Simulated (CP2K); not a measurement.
**PM6 run of C4F8 (octafluorocyclobutane)**

What is the energy difference between two shapes of C4F8 (octafluorocyclobutane) at PM6? 

Program for the calculation: CP2K 2026.2.

3 further runs of the same task are left out: 1 that didn't finish, 2 set aside as unsound or not needed.

**1. The system as given**

C4F8 has 12 atoms, charge 0, and is taken as a singlet. As SMILES, `FC1(F)C(F)(F)C(F)(F)C1(F)F`. The coordinates come from a GFN2-xTB relaxation.

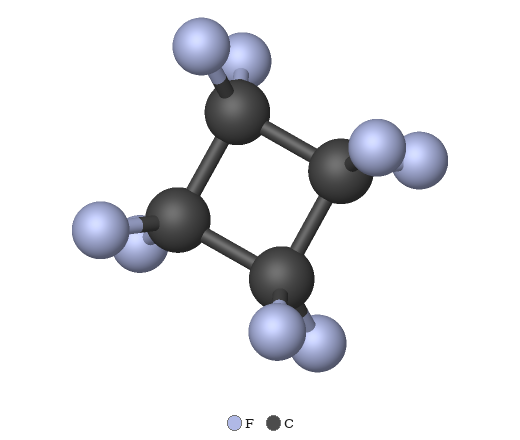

Viewed from a chosen angle; fluorine light blue, carbon dark grey.

**2. A single-point energy at PM6**

molecule.inp reads:

```
&GLOBAL
 PROJECT molecule
 RUN_TYPE ENERGY
 PRINT_LEVEL MEDIUM
&END GLOBAL

&FORCE_EVAL
 METHOD QUICKSTEP
 &DFT
  &QS
   METHOD PM6
   EPS_DEFAULT 1.0E-10
   &SE
    &COULOMB
     CUTOFF [angstrom] 50
     RC_RANGE [angstrom] 0
    &END COULOMB
    &EXCHANGE
     CUTOFF [angstrom] 50
     RC_RANGE [angstrom] 0
    &END EXCHANGE
   &END SE
  &END QS
  &POISSON
   PERIODIC NONE
   POISSON_SOLVER ANALYTIC
  &END POISSON
  &SCF
   SCF_GUESS ATOMIC
   EPS_SCF 1.0E-06
   MAX_SCF 50
   &OT
    MINIMIZER DIIS
    PRECONDITIONER FULL_ALL
   &END OT
   &OUTER_SCF
    EPS_SCF 1.0E-06
    MAX_SCF 8
   &END OUTER_SCF
  &END SCF
  ! extra output
  &PRINT
   &MOMENTS
    PERIODIC F
    REFERENCE COM
    MAX_MOMENT 1
   &END MOMENTS
   &MO_CUBES
    NLUMO 3
    NHOMO -1
    WRITE_CUBE F
   &END MO_CUBES
   &HIRSHFELD OFF
   &END HIRSHFELD
  &END PRINT
 &END DFT
 &SUBSYS
  &CELL
   ABC 15.5 15.4 14.8
   PERIODIC NONE
  &END CELL
  &COORD
   UNIT bohr
   F      3.2884636     2.0622770     1.3491133
   C      1.7379244     1.1036945    -0.3936677
   F      2.6363191     1.7003000    -2.6724507
   C     -1.1214391     1.7710135     0.0148721
   F     -2.2440876     2.8119881    -1.9884832
   F     -1.5800000     3.2216807     2.0252195
   C     -1.7357134    -1.1026741     0.4071037
   F     -3.3139182    -2.0791523    -1.2980151
   F     -2.5966916    -1.6758847     2.7072594
   C      1.1190769    -1.7723741    -0.0303301
   F      1.5533171    -3.1944308    -2.0670958
   F      2.2567487    -2.8464567     1.9464368
  &END COORD
  &TOPOLOGY
   &CENTER_COORDINATES
   &END CENTER_COORDINATES
  &END TOPOLOGY
 &END SUBSYS
&END FORCE_EVAL
```

Command:

```sh
$ OMP_NUM_THREADS=1 cp2k.psmp -i molecule.inp -o molecule.out
```

The program printed:

```text
CP2K| version string:                                       CP2K version 2026.2
 CP2K| Input file name                                              molecule.inp

 GLOBAL| Basis set file name                                           BASIS_SET
 GLOBAL| Potential file name                                           POTENTIAL
 GLOBAL| Coordinate file name                                      __STD_INPUT__
 GLOBAL| Method name                                                        CP2K
 GLOBAL| Project name                                                   molecule
 GLOBAL| Run type                                                         ENERGY
 GLOBAL| FFT library                                                       FFTW3
 GLOBAL| Diagonalization library                                       ScaLAPACK
 GLOBAL| Global print level                                               MEDIUM
 GLOBAL| Total number of message passing processes                             1
 GLOBAL| Number of threads for this process                                    1
 GLOBAL| CPU model name                                                  UNKNOWN

 CELL| Volume [angstrom^3]:                                          3532.760000
 CELL| Vector a [angstrom]:      15.500     0.000     0.000   |a| =    15.500000
 CELL| Vector b [angstrom]:       0.000    15.400     0.000   |b| =    15.400000
 CELL| Vector c [angstrom]:       0.000     0.000    14.800   |c| =    14.800000
 CELL| Angle (b,c), alpha [degree]:                                    90.000000
 CELL| Angle (a,c), beta  [degree]:                                    90.000000
 CELL| Angle (a,b), gamma [degree]:                                    90.000000
 CELL| Numerically orthorhombic:                                             YES
 CELL| Periodicity                                                          NONE

 GENERATE|  Preliminary Number of Bonds generated:                             0
 GENERATE|  Achieved consistency in connectivity generation.

                                   2008 - 2015

 SEMIEMPIRICAL|                             Coulomb Integral cutoff/taper values
 SEMIEMPIRICAL| Cutoff [a.u.]                                             94.486
 SEMIEMPIRICAL| Taper  [a.u.]                                             94.486
 SEMIEMPIRICAL| Range  [a.u.]                                              0.000

 SEMIEMPIRICAL|                            Exchange Integral cutoff/taper values
 SEMIEMPIRICAL| Cutoff [a.u.]                                             94.486
 SEMIEMPIRICAL| Taper  [a.u.]                                             94.486
 SEMIEMPIRICAL| Range  [a.u.]                                              0.000

 ATOMIC KIND INFORMATION

  1. Atomic kind: F                                     Number of atoms:       8

     Orbital Basis Set                                           Fluorine_STO-6G

       Number of orbital shell sets:                                           2
       Number of orbital shells:                                               2
       Number of primitive Cartesian functions:                               12
       Number of Cartesian basis functions:                                    4
       Number of spherical basis functions:                                    4
       Norm type:                                                              2

     AE Potential information for                                       Fluorine
       Gaussian exponent of the core charge distribution:               3.858025
       Electronic configuration (s p d ...):                       2   5   0   0

  2. Atomic kind: C                                     Number of atoms:       4

     Orbital Basis Set                                             Carbon_STO-6G

       Number of orbital shell sets:                                           2
       Number of orbital shells:                                               2
       Number of primitive Cartesian functions:                               12
       Number of Cartesian basis functions:                                    4
       Number of spherical basis functions:                                    4
       Norm type:                                                              2

     AE Potential information for                                         Carbon
       Gaussian exponent of the core charge distribution:               3.373250
       Electronic configuration (s p d ...):                       2   2   0   0

 MOLECULE KIND INFORMATION

 All atoms are their own molecule, skipping detailed information

 TOTAL NUMBERS AND MAXIMUM NUMBERS

  Total number of            - Atomic kinds:                                   2
                             - Atoms:                                         12
                             - Shell sets:                                    24
                             - Shells:                                        24
                             - Primitive Cartesian functions:                144
                             - Cartesian basis functions:                     48
                             - Spherical basis functions:                     48

  Maximum angular momentum of the orbital basis functions:                     1

 MODULE QUICKSTEP: ATOMIC COORDINATES IN ANGSTROM

   Atom Kind Element         X             Y             Z       Z(eff)     Mass
      1    1 F     9      9.496915      8.784100      8.104710   7.0000  18.9984
      2    2 C     6      8.676405      8.276840      7.182470   4.0000  12.0107
      3    1 F     9      9.151815      8.592550      5.976590   7.0000  18.9984
      4    2 C     6      7.163295      8.629970      7.398660   4.0000  12.0107
      5    1 F     9      6.569215      9.180830      6.338530   7.0000  18.9984
      6    1 F     9      6.920635      9.397630      8.462490   7.0000  18.9984
      7    2 C     6      6.838235      7.109280      7.606220   4.0000  12.0107
      8    1 F     9      6.003085      6.592550      6.703910   7.0000  18.9984
      9    1 F     9      6.382625      6.805950      8.823410   7.0000  18.9984
     10    2 C     6      8.348925      6.754890      7.374740   4.0000  12.0107
     11    1 F     9      8.578715      6.002370      6.296930   7.0000  18.9984
     12    1 F     9      8.950955      6.186510      8.420800   7.0000  18.9984

 SCF PARAMETERS         Density guess:                                    ATOMIC
                        --------------------------------------------------------
                        max_scf:                                              50
                        max_scf_history:                                       0
                        max_diis:                                              4
                        --------------------------------------------------------
                        eps_scf:                                        1.00E-06
                        eps_scf_history:                                0.00E+00
                        eps_diis:                                       0.00E+00
                        eps_eigval:                                     1.00E-05
                        --------------------------------------------------------
                        level_shift [a.u.]:                             0.000000
                        --------------------------------------------------------
                        Outer loop SCF in use
                        No variables optimised in outer loop
                        eps_scf                                         1.00E-06
                        max_scf                                                8
                        No outer loop optimization
                        step_size                                       5.00E-01

 PW_GRID| Information for grid number                                          1
 PW_GRID| Cutoff [a.u.]                                                      1.0
 PW_GRID| spherical cutoff:                                                   NO
 PW_GRID|   Bounds   1             -7       7                Points:          15
 PW_GRID|   Bounds   2             -7       7                Points:          15
 PW_GRID|   Bounds   3             -7       7                Points:          15
 PW_GRID| Volume element (a.u.^3)   7.064         Volume (a.u.^3)     23840.2465
 PW_GRID| Grid span                                                    FULLSPACE

 POISSON| Solver                                                        ANALYTIC
 POISSON| Periodicity                                                       NONE

 Extrapolation method: initial_guess

 Number of electrons:                                                         72
 Number of occupied orbitals:                                                 36
 Number of molecular orbitals:                                                36

 Number of orbital functions:                                                 48
 Number of independent orbital functions:                                     48

 SCF WAVEFUNCTION OPTIMIZATION

  ----------------------------------- OT ---------------------------------------
  Minimizer      : DIIS                : direct inversion
                                         in the iterative subspace
                                         using   7 DIIS vectors
                                         safer DIIS on
  Preconditioner : FULL_ALL            : diagonalization, state selective
  Precond_solver : DEFAULT
  stepsize       :    0.15000000                  energy_gap     :    0.08000000
  eps_taylor     :   0.10000E-15                  max_taylor     :             4
  ----------------------------------- OT ---------------------------------------

  Step     Update method      Time    Convergence         Total energy    Change
  ------------------------------------------------------------------------------
     1 OT DIIS     0.15E+00    0.0     0.25608456      -145.3302871665 -1.45E+02
     2 OT DIIS     0.15E+00    0.0     0.14060709      -151.4664211237 -6.14E+00
     3 OT DIIS     0.15E+00    0.0     0.08679219      -154.0939195501 -2.63E+00
     4 OT DIIS     0.15E+00    0.0     0.06625977      -154.9142411226 -8.20E-01
     5 OT DIIS     0.15E+00    0.0     0.06363997      -155.4626476955 -5.48E-01
     6 OT DIIS     0.15E+00    0.0     0.04350535      -155.9513022985 -4.89E-01
     7 OT DIIS     0.15E+00    0.0     0.03606152      -156.2352285194 -2.84E-01
     8 OT DIIS     0.15E+00    0.0     0.02313003      -156.3621952844 -1.27E-01
     9 OT DIIS     0.15E+00    0.0     0.01895386      -156.4219000957 -5.97E-02
    10 OT DIIS     0.15E+00    0.0     0.01816511      -156.4346583232 -1.28E-02
    11 OT DIIS     0.15E+00    0.0     0.00845922      -156.4606897737 -2.60E-02
    12 OT DIIS     0.15E+00    0.0     0.00633386      -156.4720584124 -1.14E-02
    13 OT DIIS     0.15E+00    0.0     0.00391244      -156.4781939711 -6.14E-03
    14 OT DIIS     0.15E+00    0.0     0.00311248      -156.4813804082 -3.19E-03
    15 OT DIIS     0.15E+00    0.0     0.00288563      -156.4828911493 -1.51E-03
    16 OT DIIS     0.15E+00    0.0     0.00245467      -156.4842354924 -1.34E-03
[... 26 lines of this table left out ...]
    43 OT DIIS     0.15E+00    0.0     0.00042453      -156.5007214565 -9.98E-05
    44 OT DIIS     0.15E+00    0.0     0.00035526      -156.5007939283 -7.25E-05
    45 OT DIIS     0.15E+00    0.0     0.00044556      -156.5008012316 -7.30E-06
    46 OT DIIS     0.15E+00    0.0     0.00032599      -156.5008879316 -8.67E-05
    47 OT DIIS     0.15E+00    0.0     0.00029659      -156.5009018281 -1.39E-05
    48 OT DIIS     0.15E+00    0.0     0.00025516      -156.5010276597 -1.26E-04
    49 OT DIIS     0.15E+00    0.0     0.00028068      -156.5010288566 -1.20E-06
    50 OT DIIS     0.15E+00    0.0     0.00023861      -156.5010822841 -5.34E-05

  Leaving inner SCF loop after reaching    50 steps.

  Core-core repulsion energy [eV]:                          11938.17258003458119
  Core Hamiltonian energy [eV]:                             -7075.96342623731653
  Two-electron integral energy [eV]:                       -18241.64035559313197
  Electronic energy [eV]:                                  -16196.78360403388433

  Total energy [eV]:                                        -4258.61102399930041

  Atomic reference energy [eV]:                              4242.26213965880197
  Heat of formation [kcal/mol]:                              -377.01425920300750

  outer SCF iter =    1 RMS gradient =   0.24E-03 energy =       -156.5010822841

  ----------------------------------- OT ---------------------------------------
  Minimizer      : DIIS                : direct inversion
                                         in the iterative subspace
                                         using   7 DIIS vectors
                                         safer DIIS on
  Preconditioner : FULL_ALL            : diagonalization, state selective
  Precond_solver : DEFAULT
  stepsize       :    0.15000000                  energy_gap     :    0.08000000
  eps_taylor     :   0.10000E-15                  max_taylor     :             4
  ----------------------------------- OT ---------------------------------------

  Step     Update method      Time    Convergence         Total energy    Change
  ------------------------------------------------------------------------------
     1 OT DIIS     0.15E+00    0.0     0.00091786      -156.5011130110 -3.07E-05
     2 OT DIIS     0.15E+00    0.0     0.00054947      -156.5012869583 -1.74E-04
     3 OT DIIS     0.15E+00    0.0     0.00012481      -156.5013879898 -1.01E-04
     4 OT DIIS     0.15E+00    0.0     0.00004365      -156.5013952031 -7.21E-06
     5 OT DIIS     0.15E+00    0.0     0.00001173      -156.5013962509 -1.05E-06
     6 OT DIIS     0.15E+00    0.0     0.00000561      -156.5013963054 -5.46E-08
     7 OT DIIS     0.15E+00    0.0     0.00000192      -156.5013963205 -1.51E-08
     8 OT DIIS     0.15E+00    0.0     0.00000053      -156.5013963223 -1.76E-09

  *** SCF run converged in     8 steps ***

  Core-core repulsion energy [eV]:                          11938.17258003458119
  Core Hamiltonian energy [eV]:                             -7075.64035493479150
  Two-electron integral energy [eV]:                       -18242.30358902384251
  Electronic energy [eV]:                                  -16196.79214944671548

  Total energy [eV]:                                        -4258.61956941213157

  Atomic reference energy [eV]:                              4242.26213965880197
  Heat of formation [kcal/mol]:                              -377.21132111995581

  outer SCF iter =    2 RMS gradient =   0.53E-06 energy =       -156.5013963223
  outer SCF loop converged in   2 iterations or   58 steps

 POPULATION ANALYSIS

  # Atom   Element   Kind        Atomic population                    Net charge
       1      F         1                 7.098917                     -0.098917
       3      F         1                 7.098549                     -0.098549
       5      F         1                 7.098881                     -0.098881
       6      F         1                 7.098629                     -0.098629
       8      F         1                 7.098436                     -0.098436
       9      F         1                 7.099084                     -0.099084
      11      F         1                 7.098973                     -0.098973
      12      F         1                 7.098506                     -0.098506
       2      C         2                 3.802580                      0.197420
       4      C         2                 3.802484                      0.197516
       7      C         2                 3.802442                      0.197558
      10      C         2                 3.802520                      0.197480
 # Total charge                          72.000000                      0.000000

 SE_DIPOLE| Dipole type                                             non-periodic
 SE_DIPOLE| Moment [a.u.]           0.00016728       0.00023086       0.00119716
 SE_DIPOLE| Moment [Debye]          0.00042519       0.00058679       0.00304288
 SE_DIPOLE| Derivative [a.u.]       0.00000000       0.00000000       0.00000000

 *** WARNING in qs_scf_post_se.F:140 :: Printing of MO cube files not ***
 *** implemented for Semi-Empirical method.                           ***

 ENERGY| Total FORCE_EVAL ( QS ) energy [hartree]           -156.501396322262451

 MEMORY| Estimated peak process memory [MiB]                                 140

 -------------------------------------------------------------------------------
 ----                             MULTIGRID INFO                            ----
 -------------------------------------------------------------------------------
 total grid count     :           600              cutoff [a.u.]            1.00

 -------------------------------------------------------------------------------
 -                                                                             -
 -                                T I M I N G                                  -
 -                                                                             -
 -------------------------------------------------------------------------------
 SUBROUTINE                       CALLS  ASD         SELF TIME        TOTAL TIME
                                MAXIMUM       AVERAGE  MAXIMUM  AVERAGE  MAXIMUM
 CP2K                                 1  1.0    0.003    0.003    0.721    0.721
 qs_energies                          1  2.0    0.000    0.000    0.712    0.712
 scf_env_do_scf                       1  3.0    0.000    0.000    0.707    0.707
 scf_env_do_scf_inner_loop           58  4.0    0.003    0.003    0.689    0.689
 qs_scf_new_mos                      58  5.0    0.000    0.000    0.620    0.620
 qs_scf_loop_do_ot                   58  6.0    0.000    0.000    0.620    0.620
 ot_scf_mini                         58  7.0    0.001    0.001    0.592    0.592
 dbcsr_multiply_generic            1263 10.3    0.030    0.030    0.524    0.524
 ot_mini                             58  8.0    0.000    0.000    0.399    0.399
 qs_ot_get_derivative                58  9.0    0.000    0.000    0.304    0.304
 make_m2s                          2526 11.3    0.015    0.015    0.219    0.219
 qs_ot_get_derivative_diag           49 10.0    0.001    0.001    0.204    0.204
 multiply_cannon                   1263 11.3    0.078    0.078    0.148    0.148
 qs_ot_get_p                         60  7.9    0.000    0.000    0.143    0.143
 make_images                       2526 12.3    0.039    0.039    0.121    0.121
 -------------------------------------------------------------------------------

 -------------------------------------------------------------------------------
```

Wall time 1.1 s (1 thread of Arm Neoverse N1, shared host); peak memory 0.14 GiB.

(Part 1 of 2 ends here.)
